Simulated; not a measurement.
```xyz
5

C     0.3948   -0.2372   -0.0937
B     0.6139    1.0708   -0.5426
Cl   -0.0830   -0.9472    1.4437
Ge    0.4870   -1.9650   -0.8784
H     0.8330    2.1059   -1.0626
```

Geometry: PBE0-D3(BJ)/pcseg-1.

Level of theory: isolated molecule in a Gaussian basis; Kohn-Sham density functional theory, functional PBE0.

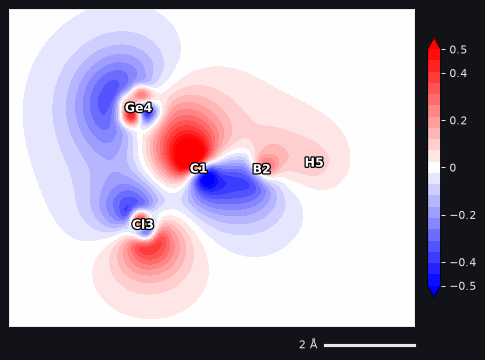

CHBClGe (charge +1). The HOMO−1 on the molecular plane (values in Å⁻³ᐟ²; the overall sign is arbitrary).

Describe this orbital and give its energy.

Answer. Its weight (Hirshfeld) is mainly on Ge4 (about 40 %), C1 (about 25 %), Cl3 (about 20 %) and B2 (about 10 %); it is symmetric in the molecular plane (an in-plane orbital: σ, lone-pair or in-plane π type). Its energy is −13.82 eV.

Cost: the run behind this (5 atoms in its input) needed 9.9 s of wall time on one thread of Arm Neoverse V1. The host was shared, and the program was a development build.
